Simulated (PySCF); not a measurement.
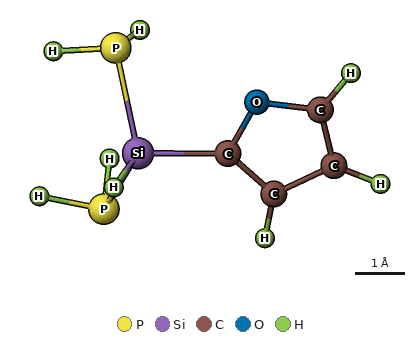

**Figure 1.** The structure (ball-and-stick view, seen at a tilt).

## C4H8OP2Si: NMR shielding calculation

- system: C4H8OP2Si, SMILES P[SiH](P)c1ccco1
- method: GIAO revPBE/3-21G NMR shielding, non-relativistic, gas phase (PySCF 2.14.0)

The geometry comes from this level: GFN2-xTB. It belongs to a series of runs on one base structure; here: revPBE/3-21G; guess sap. Figures and captions count atoms from 1; the log counts them from 0 in places.

### The input
```
{"job": {"kind": "nmr", "xc": "revPBE", "basis": "3-21G", "pop": false, "scf": {"guess": "sap"}}, "charge": 0, "multiplicity": 1}
P     -1.688762     1.734470     1.514604
Si    -1.204611    -0.381651     0.898729
P     -2.209521    -1.365878    -0.872212
C      0.620301    -0.269241     0.501213
C      1.487318    -0.987886    -0.276008
C      2.747610    -0.362289    -0.156880
C      2.558030     0.695048     0.681725
O      1.282872     0.759742     1.080686
H     -1.447719     2.278568     0.260875
H     -3.051507     1.643821     1.272994
H     -1.442842    -1.254553     2.060522
H     -3.489849    -1.207560    -0.370884
H     -2.305795    -0.212621    -1.635357
H      1.240507    -1.852018    -0.859225
H      3.664568    -0.652601    -0.627693
H      3.231803     1.443593     1.050467
```

The first line tells a small driver script what to run in PySCF; the rest is the geometry in Å.

Launched with:
```bash
OMP_NUM_THREADS=1 python <driver script> task.json out
```

### The program's output
```
final grid: 134800 points
cycle   1  E = -1090.4034875160  dE =  1.006e+02  |g| = 9.808e+00  |ddm| = 4.067e+01
cycle   2  E = -642.3307422770  dE =  4.481e+02  |g| = 1.228e+01  |ddm| = 1.424e+02
cycle   3  E = -1147.8657292778  dE = -5.055e+02  |g| = 6.662e+00  |ddm| = 1.372e+02
cycle   4  E = -1113.9966086135  dE =  3.387e+01  |g| = 1.033e+01  |ddm| = 4.207e+01
cycle   5  E = -1176.8062606576  dE = -6.281e+01  |g| = 5.806e+00  |ddm| = 2.753e+01
cycle   6  E = -1196.7112666996  dE = -1.991e+01  |g| = 2.161e+00  |ddm| = 2.121e+01
cycle   7  E = -1197.1155030925  dE = -4.042e-01  |g| = 1.893e+00  |ddm| = 4.759e+00
cycle   8  E = -1197.8587436541  dE = -7.432e-01  |g| = 8.010e-01  |ddm| = 2.686e+00
cycle   9  E = -1197.9604808795  dE = -1.017e-01  |g| = 5.152e-01  |ddm| = 1.338e+00
cycle  10  E = -1198.0293058525  dE = -6.882e-02  |g| = 2.210e-01  |ddm| = 5.638e-01
cycle  11  E = -1198.0406157747  dE = -1.131e-02  |g| = 1.192e-01  |ddm| = 4.565e-01
cycle  12  E = -1198.0445205210  dE = -3.905e-03  |g| = 2.360e-02  |ddm| = 1.645e-01
cycle  13  E = -1198.0446380384  dE = -1.175e-04  |g| = 1.088e-02  |ddm| = 4.760e-02
cycle  14  E = -1198.0446768693  dE = -3.883e-05  |g| = 2.503e-03  |ddm| = 1.835e-02
cycle  15  E = -1198.0446785970  dE = -1.728e-06  |g| = 8.741e-04  |ddm| = 3.985e-03
cycle  16  E = -1198.0446788015  dE = -2.045e-07  |g| = 2.111e-04  |ddm| = 1.242e-03
cycle  17  E = -1198.0446788138  dE = -1.233e-08  |g| = 7.717e-05  |ddm| = 4.620e-04
cycle  18  E = -1198.0446788156  dE = -1.803e-09  |g| = 1.894e-05  |ddm| = 1.362e-04
cycle  19  E = -1198.0446788157  dE = -4.866e-11  |g| = 1.336e-05  |ddm| = 4.552e-05
converged SCF energy = -1198.0446788157

GIAO shielding tensors (ppm)
atom      isotropic    diamagn.    paramagn.     s11        s22        s33       span
  0 P      633.897     959.298    -325.400    586.033    646.189    669.470     83.437
  1 Si     479.469     879.126    -399.657    398.680    514.765    524.962    126.282
  2 P      637.013     959.509    -322.496    587.776    653.279    669.984     82.208
  3 C       79.336     253.362    -174.025     33.265     79.117    125.627     92.362
  4 C       99.802     254.369    -154.567     26.061     97.386    175.960    149.899
  5 C      107.628     259.887    -152.259     43.845     99.449    179.591    135.746
  6 C       77.954     255.902    -177.949     22.016     79.645    132.200    110.184
  7 O       71.976     398.004    -326.028    -59.117      4.550    270.495    329.612
  8 H       31.855      31.181       0.674     27.484     29.800     38.280     10.796
  9 H       32.077      32.101      -0.024     27.008     29.173     40.049     13.041
 10 H       27.842      28.945      -1.102     24.208     25.581     33.738      9.529
 11 H       31.975      32.121      -0.145     27.114     28.699     40.113     12.998
 12 H       31.892      31.513       0.379     27.323     29.649     38.703     11.380
 13 H       26.400      31.484      -5.084     23.045     26.364     29.793      6.748
 14 H       26.895      31.246      -4.351     24.862     26.436     29.387      4.525
 15 H       25.671      29.829      -4.158     23.257     25.176     28.581      5.324
```

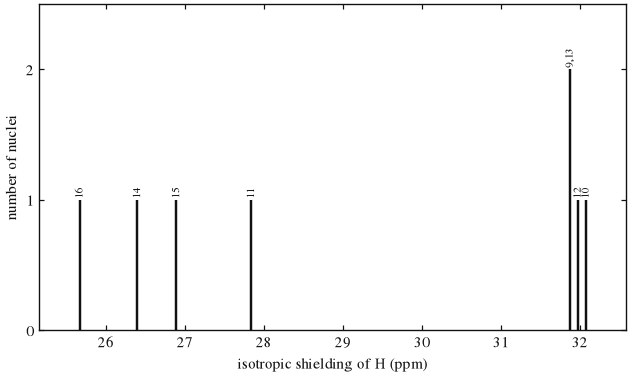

**Figure 2.** Isotropic shieldings of the hydrogen nuclei in this fixed geometry, labelled by atom number; shielding grows to the right, so chemical shift grows to the left. The least shielded is H16 (25.7 ppm), the most shielded H10 (32.1 ppm).

### Summary

| quantity | value |
| --- | --- |
| outcome | converged |
| total energy | −1198.044679 hartree |
| HOMO | −5.61 eV |
| LUMO | −1.03 eV |
| dipole moment | 1.26 D |
| isotropic shielding, P | 633.9 to 637.0 ppm |
| isotropic shielding, Si | 479.5 ppm |
| isotropic shielding, C | 78.0 to 107.6 ppm |
| isotropic shielding, O | 72.0 ppm |
| isotropic shielding, H | 25.7 to 32.1 ppm |
| hardware | 1 CPU thread, shared host |
| wall time | 19 s |
| peak memory | 0.62 GiB |

### Notes

Settings chosen away from the usual ones: revPBE/3-21G; guess sap.

Hardware used: one thread of Arm Neoverse V1. The machine was shared with other jobs.
